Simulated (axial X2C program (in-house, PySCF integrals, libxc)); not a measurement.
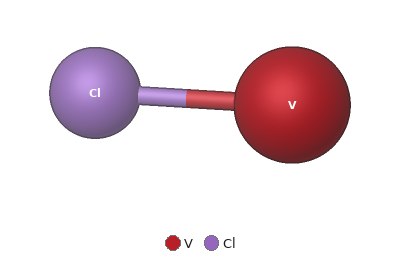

Fig. 1: The molecule at the reference distance of 2.106 Å.

Relativistic diatomic calculation, with input and output: VCl⁺

- system: VCl⁺, single determinant with M_S = 3/2 and |Λ| = 0.
- method: BP86, spin-free X2C-1e, V dyall-cv3z, Cl dyall-av3z (cores contracted) (axial X2C program (in-house, PySCF integrals, libxc))

**What the run reported**

- outcome: not converged in a step after the SCF shown
- largest ⟨S²⟩ along the curve: 3.79
- hardware: 1 thread of Intel Xeon (Sapphire Rapids), 192 GiB of memory available, shared host
- wall time: 1.5 s
- peak memory: 0.66 GiB

**What went wrong**

The SCF whose log is shown converged, but a later step did not. The run therefore gave no full result.

**Input file**
```
{"zs": [23, 17], "q": 1, "bas": ["dyall-cv3z", "dyall-av3z"], "levels": ["PBE0", "HF", "BP86"], "cc": true, "r0": 2.33, "thr": -2.0, "nmax": 90, "npts": 10, "nst": 2, "ntry": 6}
```

The line is the task of a batch: nuclear charges, charge, bases, the levels to run, a first guess of the distance and further settings. This report covers BP86 without spin-orbit coupling. The log is that of the reference distance 2.106 Å.

Launched within a batch (the task file carries these settings):
```bash
python <driver script> task.json out
```

**Output**
```
spin-free X2C-1e  BP86
basis functions 178  fitting functions 948  grid points 5080
iter        total energy     max residual
   1      -1410.868127436     1.27e-01
   2      -1410.871825240     8.17e-02
   3      -1410.872513139     6.76e-02
   4      -1410.875310651     5.94e-03
   5      -1410.875318790     8.69e-03
   6      -1410.875443059     2.35e-04
   7      -1410.875443544     2.01e-04
   8      -1410.875443791     5.84e-05
   9      -1410.875443803     2.90e-05
  10      -1410.875443805     6.42e-07
converged
one-electron -2126.87085164  Coulomb 691.85570603  exact exchange 0.00000000  xc functional -74.10734923  nuclear repulsion 98.24705103
```

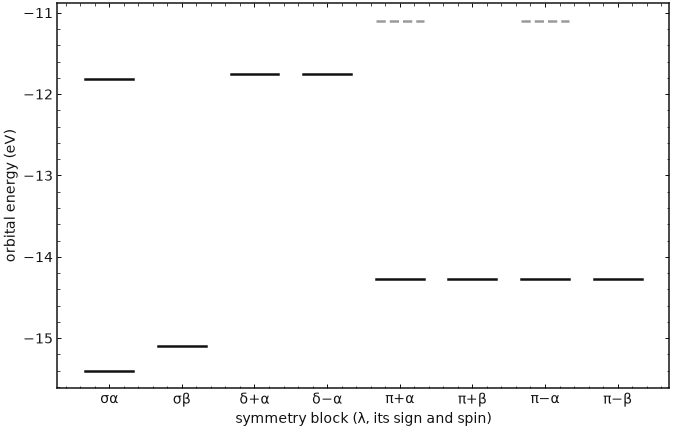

Fig. 2: Orbital energies near the frontier at 2.11 Å, filled (solid) and empty (dashed); a label such as π−α means λ = −1 and α spin. The highest filled orbital (δ−α; 99 % V d) lies at −11.75 eV, the lowest empty one (π−α; 79 % V d, 14 % Cl p) at −11.10 eV.
